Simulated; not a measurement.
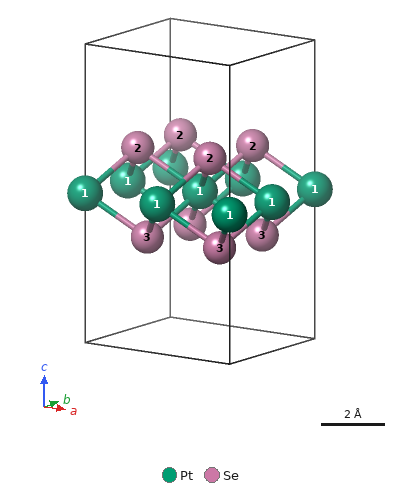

Figure 1. The structure (ball-and-stick view of the 2 × 2 repeat of the cell, with the vacuum cut short, seen slightly off an axis; atoms are numbered from 1 in the order of the input). An atom can appear more than once, as a periodic image.

## Run report: PtSe$_{2}$, single-point calculation

The run: single-point calculation of PtSe$_{2}$ (slab, 3 atoms in the cell). Method and program: DFT, HSE06, plane waves, PAW (unnamed code).

The run did not end well. The geometry comes from this level: r2SCAN (a point of a series of strains). It belongs to a series of runs on one base structure; here: shear_xy strain +1.0%. Figures and captions count atoms from 1; the log counts them from 0 in places.

Log
```
Warning: output.stress: scf.convergence.dr2_threshold = 1e-7 eV (the SCF's general default) is looser than the 3e-10 eV advised for a printed stress (1e-10 eV for each atom of the cell: 3). What an SCF threshold leaves in a stress goes as its square root, and in the free energy as the threshold itself, and one threshold admits the most on a small cell: of the crystals measured, under no hybrid functional and no lock of the moments, on runs that ended without the residual-converged pass, on stresses that held no estimate of that error, the worst erred by over 100 MPa in a component at 1e-7 eV an atom and by under 5 at 1e-10. Set scf.convergence.dr2_threshold to 3e-10 eV or tighter. The threshold is an SCF's pass mark: one that does not reach it within its budget of iterations ends unconverged, or closes short of it on a stop that the run arms, and scf.convergence.dr2_threshold's page says what that costs each kind of run
Warning: output.stress: scf.exx.energy_threshold = 1e-6 eV is looser than the 3e-8 eV advised for a stress under a hybrid functional (1e-8 eV for each atom of the cell: 3). Every SCF of the exchange loop can meet its threshold on dr2 while the loop round them stops early: no threshold on dr2 bounds what that leaves in the stress. Set scf.exx.energy_threshold to 3e-8 eV or tighter. The threshold is the loop's pass mark: a loop that does not reach it within its budget of cycles ends unconverged, and scf.exx.energy_threshold's page has the law
scf.n_extra_bands = 4 over 25 filled bands (N_el = 50.0): the run solves 29 bands
Engine: dft, aarch64-unknown-linux-gnu
Pseudopotentials: kind: paw
Pseudopotential: Pt, paw, valence charge 18, recommended cutoff 420 eV (normal), Pt.paw
Pseudopotential: Se, paw, valence charge 16, recommended cutoff 420 eV (normal), Se.paw
Functional definition: HSE06
  parameter a = 0.25
  parameter omega = 0.11/bohr
  exchange = pbe_x - a*pbe_x_sr(omega) + a*exact_x_sr(omega)
  correlation = pbe_c
davidson cushion auto → on  (no smearing: the cushion is to keep the highest requested band from converging to the state above it; pin scf.eigensolver.cushion to override)
Crystal: 3 atoms, lattice volume = 356.941 Å³
Basis set: ecut = 420 eV, 7013 PW (Γ), exchange–correlation on 50×50×432 points (8 copies of the dense FFT grid, shifted against one another)
Bands: 29, of which v1, the nominal top of the filled ones, is band 25 counted from 1 (24 counted from 0)
Symmetry: 2 space group operations
Space group: P-1 (ITA 2), of the structure as read, at distance tolerance 7.1e-5 Å
k-points: 20 of 36
Non-local potential: Pt, projectors of the file, l = 0: 3, l = 1: 2, l = 2: 2, l = 3: 1
Non-local potential: Se, projectors of the file, l = 0: 2, l = 1: 2, l = 2: 3, l = 3: 1
PAW form: soft (Blöchl's): semilocal exchange-correlation on the pseudo side does not see the compensation charge
PAW frozen core: Pt, regenerated for the run's functional, and the local potential with it (the file was generated under x = pbe(κ = 0.804, μ = 0.2195149727645171), c = pbe(β = 0.06672455060314922))
PAW frozen core: Se, regenerated for the run's functional, and the local potential with it (the file was generated under x = pbe(κ = 0.804, μ = 0.2195149727645171), c = pbe(β = 0.06672455060314922))
PAW one-centre angular grid: Pt, 590 points (default); XC on 64 Gauss nodes
PAW one-centre angular grid: Se, 590 points (default); XC on 64 Gauss nodes
Initial density: superposition of atomic densities (neutral atoms: chi_scale 0, normalization atom), corrected by the library's trained network
Initial wavefunctions: pseudopotential atomic-orbital guess
Functional: x = pbe(κ = 0.804, μ = 0.2195149727645171), c = pbe(β = 0.06672455060314922), warm-up for x = pbe(κ = 0.804, μ = 0.2195149727645171) + 0.25 (exact − pbe) at short range (hse, ω = 0.20786987370883472 Å⁻¹), c = pbe(β = 0.06672455060314922); HSE06 as pw.x's `hse` composes it (authors' and Libxc's form: `xc: wpbeh`)
SCF iter   1: F=—  HF=-23462.352027 eV  |F-HF|=—  |Δ(HF+E_count)|=         —  Δρ=2.45e-3  dr2=2.69e-2  ethr=1.77e-3  ⟨swp⟩=15.3  Hψ=2775  notcnv=3
preconditioner: auto → none  [insulator: Δε(μ)=1.651 eV  Ē_g=8.796 eV  n_scr=26 (ndim 8)  ℏωp=9.2 eV  f_vac=0.791]
SCF iter   2: F=—  HF=-23462.358692 eV  |F-HF|=—  |Δ(HF+E_count)|=   6.67e-3  Δρ=2.70e-3  dr2=5.71e-2  ethr=5.39e-5  ⟨swp⟩=5.3  Hψ=1768  notcnv=0  defer=15
iter 3 solved again at ethr=1.30e-6 eV; its pass at ethr=5.39e-5 eV (dr2=6.49e-4 eV) is discarded
SCF iter   3: F=—  HF=-23462.348677 eV  |F-HF|=—  |Δ(HF+E_count)|=   1.00e-2  Δρ=4.46e-4  dr2=6.59e-4  ethr=1.30e-6  ⟨swp⟩=4.3  Hψ=2999  notcnv=0  defer=4
SCF iter   4: F=-23462.348817 eV  HF=-23462.348779 eV  |F-HF|=3.79e-5  |Δ(HF+E_count)|=   1.02e-4  Δρ=1.25e-4  dr2=2.60e-5  ethr=1.30e-6  ⟨swp⟩=4.2  Hψ=1459  notcnv=0  defer=22
SCF 1 stopped early in 4 iterations: F = -23462.348817 eV  dr2 = 2.60e-5
  greatest PAW one-centre occupation: 1.000 electrons in one spin orbital (limit 2), on the Pt atom at site 0 (counted from 0), in its partial waves of l = 0
Initial density: handed on by an earlier stage of this run
Initial wavefunctions: those handed on with the density
Functional: x = pbe(κ = 0.804, μ = 0.2195149727645171) + 0.25 (exact − pbe) at short range (hse, ω = 0.20786987370883472 Å⁻¹), c = pbe(β = 0.06672455060314922); HSE06 as pw.x's `hse` composes it (authors' and Libxc's form: `xc: wpbeh`)
Exchange kernel: α = 0.2500, screened, ω = 0.2079 Å⁻¹, Wigner–Seitz truncation, v(0) = 1046.4890 eV·Å³, q-mesh 6×6×1, nearest image of the exchange supercell L = 22.12 Å, pair-density grid 24×24×216, without the augmentation charges, whose exchange is taken in its separable form by FFT convolution over the k-point mesh (the finest that the files' search goes to), smooth part of the exact exchange by density-matrix convolution
Frozen-core exchange: fock
SCF iter   1: F=—  HF=-23467.596405 eV  |F-HF|=—  |Δ(HF+E_count)|=         —  Δρ=2.84e-3  dr2=1.10e-2  ethr=5.20e-7  ⟨swp⟩=14.9  Hψ=3362  notcnv=0
preconditioner: auto → none  [insulator: Δε(μ)=2.103 eV  Ē_g=10.162 eV  n_scr=26 (ndim 8)  ℏωp=9.2 eV  f_vac=0.791]
SCF iter   2: F=—  HF=-23467.586462 eV  |F-HF|=—  |Δ(HF+E_count)|=   9.94e-3  Δρ=1.36e-3  dr2=2.49e-3  ethr=5.20e-7  ⟨swp⟩=4.8  Hψ=2352  notcnv=0  defer=1
SCF iter   3: F=—  HF=-23467.585985 eV  |F-HF|=—  |Δ(HF+E_count)|=   4.77e-4  Δρ=3.92e-4  dr2=1.49e-3  ethr=5.20e-7  ⟨swp⟩=4.0  Hψ=1886  notcnv=0  defer=3
SCF iter   4: F=—  HF=-23467.600556 eV  |F-HF|=—  |Δ(HF+E_count)|=   1.46e-2  Δρ=5.38e-4  dr2=3.62e-4  ethr=2.97e-7  ⟨swp⟩=5.7  Hψ=2414  notcnv=0  defer=17
SCF iter   5: F=—  HF=-23467.600446 eV  |F-HF|=—  |Δ(HF+E_count)|=   1.11e-4  Δρ=8.23e-5  dr2=6.85e-5  ethr=2.97e-7  ⟨swp⟩=3.6  Hψ=1700  notcnv=0
SCF iter   6: F=—  HF=-23467.600850 eV  |F-HF|=—  |Δ(HF+E_count)|=   4.04e-4  Δρ=1.04e-4  dr2=1.67e-5  ethr=1.69e-8  ⟨swp⟩=5.7  Hψ=2209  notcnv=0  defer=17
SCF iter   7: F=-23467.600846 eV  HF=-23467.600846 eV  |F-HF|=4.79e-8  |Δ(HF+E_count)|=   4.09e-6  Δρ=5.65e-6  dr2=2.28e-6  ethr=1.69e-8  ⟨swp⟩=3.9  Hψ=1505  notcnv=0  defer=1
SCF 2 stopped early in 7 iterations: F = -23467.600846 eV  dr2 = 2.28e-6
  Residual-converged pass: ⟨swp⟩=4.4  Hψ=2212  notcnv=0  max |occ|·‖R‖ = 6.7e-6 eV (tolerance 6.7e-6 eV)  dr2=2.29e-6  dr2_onsite=1.82e-8  max |Δocc| = 0.0e0
hybrid outer 1: dexx = +1.791e-2 eV, tail = 1.68e-4 eV
Exchange kernel: α = 0.2500, screened, ω = 0.2079 Å⁻¹, Wigner–Seitz truncation, v(0) = 1046.4890 eV·Å³, q-mesh 6×6×1, nearest image of the exchange supercell L = 22.12 Å, pair-density grid 24×24×216, without the augmentation charges, whose exchange is taken in its separable form by FFT convolution over the k-point mesh (the finest that the files' search goes to), smooth part of the exact exchange by density-matrix convolution
Frozen-core exchange: fock
SCF iter   1: F=—  HF=-23467.601324 eV  |F-HF|=—  |Δ(HF+E_count)|=         —  Δρ=4.50e-5  dr2=2.15e-6  ethr=1.68e-6  ⟨swp⟩=4.3  Hψ=1351  notcnv=0
preconditioner: auto → none  [insulator: Δε(μ)=2.168 eV  Ē_g=10.179 eV  n_scr=26 (ndim 8)  ℏωp=9.2 eV  f_vac=0.792]
SCF iter   2: F=—  HF=-23467.601330 eV  |F-HF|=—  |Δ(HF+E_count)|=   5.16e-6  Δρ=1.88e-5  dr2=5.02e-7  ethr=3.77e-9  ⟨swp⟩=5.0  Hψ=2325  notcnv=0  defer=16
SCF iter   3: F=—  HF=-23467.601330 eV  |F-HF|=—  |Δ(HF+E_count)|=   1.09e-7  Δρ=6.62e-6  dr2=8.38e-8  ethr=7.45e-10  ⟨swp⟩=3.5  Hψ=1339  notcnv=0  defer=23
SCF iter   4: F=—  HF=-23467.601330 eV  |F-HF|=—  |Δ(HF+E_count)|=   3.41e-7  Δρ=2.11e-6  dr2=1.69e-8  ethr=9.75e-11  ⟨swp⟩=5.0  Hψ=1941  notcnv=0  defer=26
SCF iter   5: F=—  HF=-23467.601330 eV  |F-HF|=—  |Δ(HF+E_count)|=   5.45e-9  Δρ=3.51e-7  dr2=2.46e-9  ethr=3.09e-11  ⟨swp⟩=3.8  Hψ=1798  notcnv=0  defer=15
SCF iter   6: F=-23467.601330 eV  HF=-23467.601330 eV  |F-HF|=3.64e-12  |Δ(HF+E_count)|=   6.84e-9  Δρ=4.04e-7  dr2=2.84e-10  ethr=3.27e-12  ⟨swp⟩=5.5  Hψ=1747  notcnv=0  defer=24
SCF 3 converged in 6 iterations: F = -23467.601330 eV  dr2 = 2.84e-10
  Residual-converged pass: ⟨swp⟩=4.2  Hψ=1648  notcnv=0  max |occ|·‖R‖ = 5.4e-7 eV (tolerance 5.4e-7 eV)  dr2=2.84e-10  dr2_onsite=2.44e-11  max |Δocc| = 0.0e0
hybrid outer 2: dexx = +3.154e-6 eV, tail = 9.49e-8 eV, Δε = 2.99e-3 eV (about 1.13e-4 eV left of the loop's levels), ΔF = 5.93e-3 eV/Å (tail 1.46e-3)
Exchange kernel: α = 0.2500, screened, ω = 0.2079 Å⁻¹, Wigner–Seitz truncation, v(0) = 1046.4890 eV·Å³, q-mesh 6×6×1, nearest image of the exchange supercell L = 22.12 Å, pair-density grid 24×24×216, without the augmentation charges, whose exchange is taken in its separable form by FFT convolution over the k-point mesh (the finest that the files' search goes to), smooth part of the exact exchange by density-matrix convolution
Frozen-core exchange: fock
SCF iter   1: F=—  HF=-23467.601331 eV  |F-HF|=—  |Δ(HF+E_count)|=         —  Δρ=2.18e-6  dr2=4.79e-9  ethr=9.49e-10  ⟨swp⟩=5.9  Hψ=1417  notcnv=0
preconditioner: auto → none  [insulator: Δε(μ)=2.169 eV  Ē_g=10.179 eV  n_scr=26 (ndim 8)  ℏωp=9.2 eV  f_vac=0.792]
SCF iter   2: F=-23467.601331 eV  HF=-23467.601331 eV  |F-HF|=0.00e0  |Δ(HF+E_count)|=  6.55e-10  Δρ=4.43e-7  dr2=5.42e-10  ethr=8.83e-12  ⟨swp⟩=4.2  Hψ=1998  notcnv=0  defer=1
SCF 4 converged in 2 iterations: F = -23467.601331 eV  dr2 = 5.42e-10
  Residual-converged pass: ⟨swp⟩=3.0  Hψ=1214  notcnv=0  max |occ|·‖R‖ = 1.2e-6 eV (tolerance 1.4e-6 eV)  dr2=5.43e-10  dr2_onsite=1.11e-10  max |Δocc| = 0.0e0
```

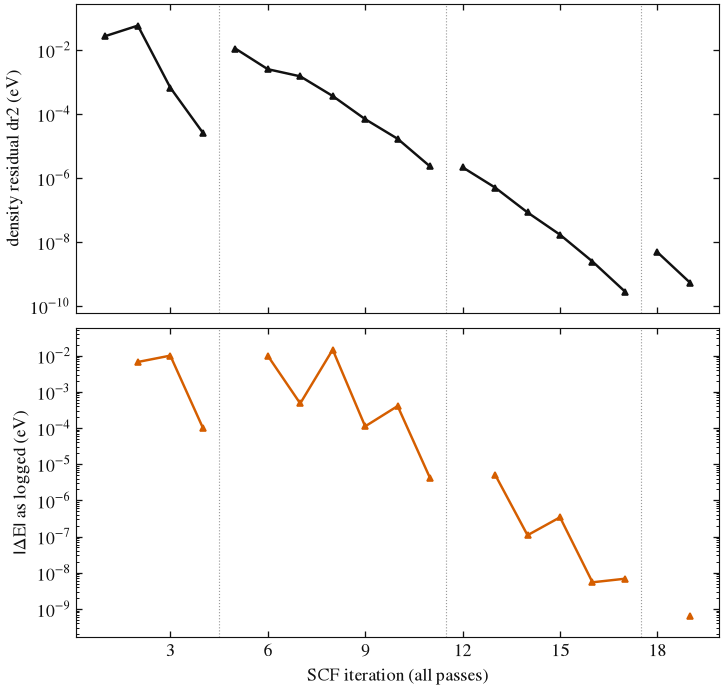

Figure 2. Convergence of the self-consistent field: density residual dr2 and size of the energy change against the SCF iteration. The run starts with a semilocal functional; after that each stretch between dotted lines is one SCF of the hybrid functional between two exact rebuilds of the exchange operator by the outer loop. Early passes are stopped at a loose threshold. The passes take 4, 7, 6 and 2 iterations.

```
hybrid outer 3: dexx = +2.168e-9 eV, tail = 1.35e-9 eV, Δε = 1.32e-4 eV (about 2.39e-5 eV left of the loop's levels), ΔF = 4.59e-4 eV/Å (tail 3.78e-4)
NSCF: frozen V_eff on 6 k-points
```

This output came from the following input.

Input
```yaml
crystal:
  lattice:
    - [3.7027862415, 0.0185139312, 0.0]
    - [-1.835359586, 3.1974499843, 0.0]
    - [0.0, 0.0, 30.0620632936]
  atoms:
    - { symbol: Pt, position: [0.0, 0.0, 0.2993806484] }
    - { symbol: Se, position: [0.3351438058, 0.6666548369, 0.3432368256] }
    - { symbol: Se, position: [0.6648561942, 0.3333451631, 0.2555244711] }
  periodic: [true, true, false]
kpoints:
  mp_grid: { grid: [6, 6, 1] }
  band_path:
    path:
      - [0.0, 0.0, 0.0]
      - [0.5, 0.0, 0.0]
      - [0.3333333333, 0.3333333333, 0.0]
      - [0.2, 0.0, 0.0]
      - [-0.057292, -0.020833, 0.0]
      - [0.229167, 0.002604, 0.0]
    npoints: 1
hamiltonian:
  xc: hse06
scf:
  occupations: { method: fixed }
  n_extra_bands: 4
output:
  forces: true
  stress: true
  eigenvalues: true
```

Launched with:
```bash
dft run input.yaml --threads 4 --pin off --max-ram 5529MiB --backend cpu --events-out ev --progress --plain --runs-dir out
```

Outcome

```json
{"quantity": "outcome", "value": "stopped at the time limit"}
{"quantity": "hardware", "value": "4 threads of Arm Neoverse V2, 128 GiB of memory available, shared host"}
{"quantity": "wall time", "value": "7.7 min (CPU time 29 min)"}
{"quantity": "peak memory", "value": "4.5 GiB"}
```

What went wrong

The run was cut off by its time limit, so the output is incomplete. Warnings of the run: the exchange loop's threshold is looser than advised for the stress; the SCF threshold is looser than advised for the printed stress.
